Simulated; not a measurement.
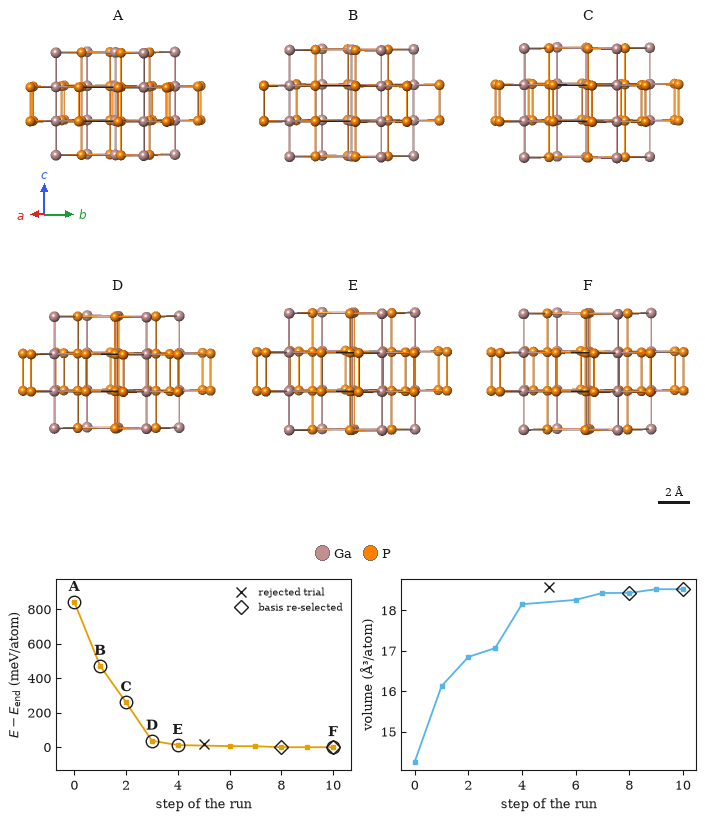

Frames of a relaxation of crystalline GaP2 (a generated structure, set up in P4/mbm) (coarse preliminary run), marked on the history of the run. A ball-and-stick model of the cell of the calculation, seen from a free direction.

All numbers below come from DFT PBE, scalar-relativistic, plane waves, PAW.

The input:
```yaml
crystal:
  lattice:
    - [6.15616071, 0.0, 0.0]
    - [0.0, 6.15616071, 0.0]
    - [0.0, 0.0, 2.25736868]
  atoms:
    - { symbol: Ga, position: [0.0, 0.0, 0.0] }
    - { symbol: Ga, position: [0.5, 0.5, 0.0] }
    - { symbol: P, position: [0.17679539, 0.32320461, 0.0] }
    - { symbol: P, position: [0.32320461, 0.82320461, 0.0] }
    - { symbol: P, position: [0.82320461, 0.67679539, 0.0] }
    - { symbol: P, position: [0.67679539, 0.17679539, 0.0] }
basis:
  ecutwfc: 420
kpoints:
  mp_grid: { grid: [4, 4, 8] }
hamiltonian:
  xc: pbe
scf:
  occupations: { method: gaussian, width: 0.1 }
  lower_state_search: "off"
output:
  forces: true
  stress: true
  eigenvalues: true
relax:
  adjacent_minimum: "off"
  f_tol: 0.04
  max_steps: 70
  cell: { stress_tol: 0.4 }
```

Launched with:
```bash
dft run input.yaml --threads 1 --pin off --max-ram 2560MiB --backend cpu --events-out ev --progress --plain --runs-dir out
```

### What happens along the run?

The energy falls by 843 meV per atom in 7 accepted moves (10 points after the start). The largest force component goes from 1 to 0.0005 eV/Å. Pressure: 35.84 GPa at the start and 0.05 GPa at the end. The line search rejected the trial step at point 5 of the run, counted from 0. The SCF was repeated twice at an unchanged geometry on a basis and grid sized afresh for the cell, which shifted the energy by 5.6 meV per atom at most. The largest moves relative to the cell, 0.58 Å, are those of P3, P4, P5 and P6. P6 goes along [−1 −1 0]. Ga stays in place. The drawn cell changes as follows: a = b 6.156 → 6.595 Å (+7.1 %), c 2.257 → 2.556 Å (+13.2 %); the volume changes by +29.9 %. Some distances before and after: P3–P5 3.078 → 2.136 Å, Ga1–P3 2.268 → 2.652 Å, P3–P3 2.257 → 2.556 Å, Ga1–Ga1 2.257 → 2.556 Å. New near contacts form: P3–P5 (3.08 → 2.14 Å), P4–P6 (3.08 → 2.14 Å). Bond angles that change, for instance: Ga1–P3–Ga2 147.4° → 123.1°. The space group stays P4/mbm (No. 127). Energy changes below include the shifts from bases selected anew. From step 0 to 1: P atoms move most (0.13 Å), volume +13.1 %, energy −371 meV per atom. From step 1 to 2: P atoms move most (0.21 Å), volume +4.5 %, energy −211 meV per atom. From step 2 to 3: P atoms move most (0.20 Å), volume +1.3 %, energy −223 meV per atom. From step 3 to 4: P atoms move most (0.03 Å), volume +6.4 %, energy −25.2 meV per atom. From step 4 to 10: volume +2.0 %, energy −12.5 meV per atom.

```tsv
step	E − E(0), meV/atom	largest force component, eV/Å	pressure, GPa	volume, Å³/atom	note
0	0.00	1.0387	35.84	14.258	
1	-371.09	0.7569	11.50	16.128	
2	-582.55	1.0558	4.79	16.850	
3	-805.61	0.1616	6.34	17.069	
4	-830.79	0.3712	1.43	18.153	
5	-824.76	0.5589	-2.29	18.568	rejected
6	-836.66	0.0001	0.31	18.261	
7	-837.51	0.0158	-0.17	18.433	
8	-843.13	0.0150	0.33	18.433	same geometry, new basis
9	-843.24	0.0005	0.05	18.525	
10	-843.25	0.0005	0.05	18.525	same geometry, new basis
```

Run time: the PBE cell relaxation behind this (6 atoms in its input) took 88 s (wall time) on one thread of Intel Xeon at 2.7 GHz, with a peak memory of 0.43 GiB. The host was shared with other jobs. The program was a development build.
